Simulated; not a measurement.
# CHFGaO (SMILES O=[C][GaH][F]) (doublet): what the fields show

```
atom    x (Å)    y (Å)    z (Å)
   C  -1.0713  -0.4352  -0.0356
   F   0.5959   1.9941  -0.8021
  Ga   0.7792   0.3615  -0.1729
   O  -1.9127  -1.1262  -0.4040
   H   1.8103   0.0413   0.9485
```

Geometry: PBE0-D3(BJ)/def2-SVP.

These are results of an electronic-structure code, isolated molecule in a Gaussian basis; Kohn-Sham density functional theory, functional PBE0, not measurements.

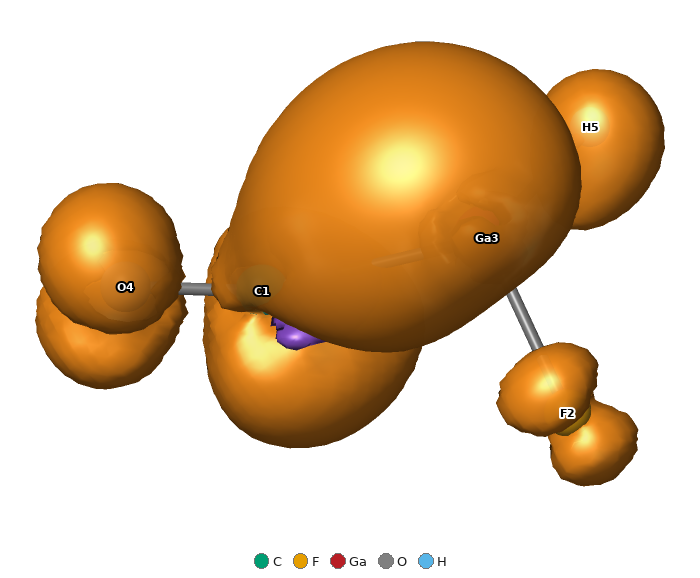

Figure 1. Isosurfaces of the spin density at +0.015 (orange) and −0.015 e/Å³ (purple), seen at a tilt.

### Where is the unpaired spin?

The unpaired spin (1 electron) lies mostly on Ga3 (about 0.4), C1 (about 0.3) and O4 (about 0.2), in electrons by Hirshfeld's partition.

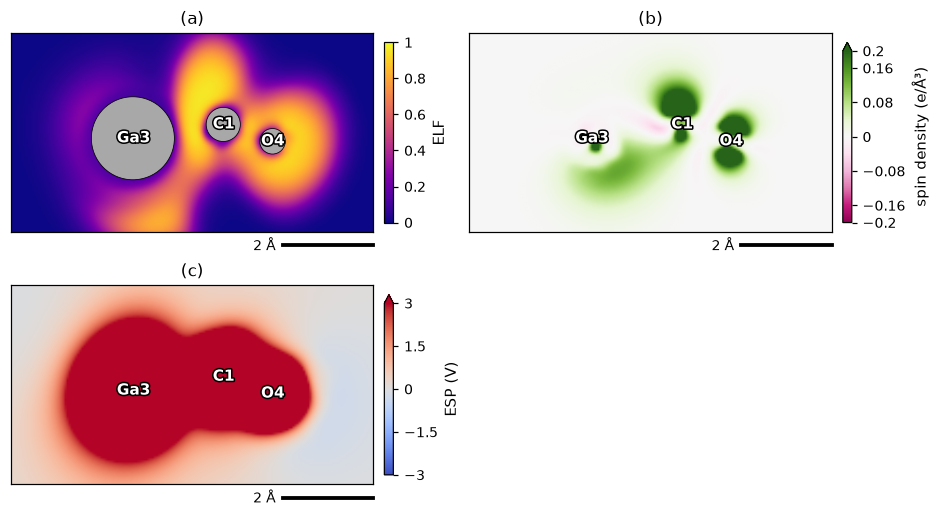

Figure 2. (a) electron localisation function; (b) spin density; (c) molecular electrostatic potential on the plane of atoms Ga3, C1 and O4. Grey discs cover the atomic cores in the ELF map.

### Describe what can be read from this map.

- Atoms in the plane: C, Ga and O.
- C–O (1.15 Å): the ELF peaks at about 0.85 between the atoms (a multiple bond).
- C–Ga (2.02 Å): the ELF peaks at about 0.95 in the valence shell of C, 0.7 Å from its nucleus, and is about 0.40 at the midpoint.
- The ELF also peaks beside O4, away from the bonds: non-bonding electrons, paired or unpaired.
- The potential has no marked negative region in this plane.

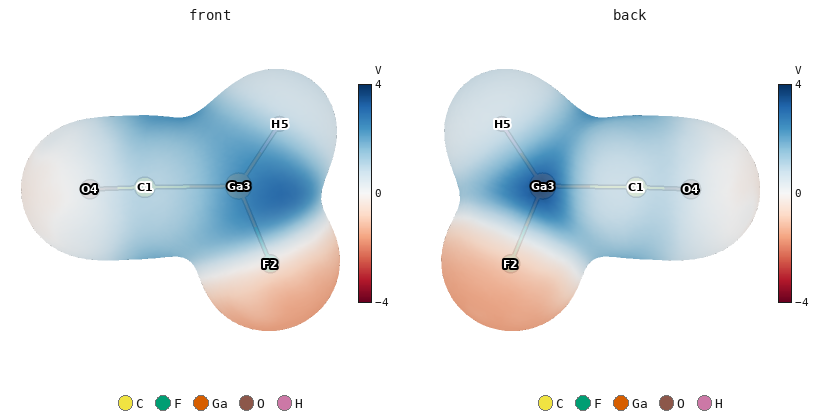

Figure 3. The electrostatic potential painted on the density surface at 0.004 e/bohr³, seen from the front and from behind; the colour scale runs from red (negative) to blue (positive).

### Which sites attract a positive test charge, and which a negative one?

A positive charge is drawn to the negative regions and a negative charge to the positive ones. The most negative region (about −1.6 V) lies over F2, the most positive (about +3.3 V) over Ga3.

Time and hardware: the run behind this (5 atoms in its input) took 34 s of wall time on one thread of Intel Xeon at 2.5 GHz (Skylake/Cascade Lake). Command: `dft run input.yaml --threads 1 --pin off --max-ram 2610MiB --events-out events.jsonl --progress --plain --runs-dir runs`. The host was shared with other jobs. The program was a development build.
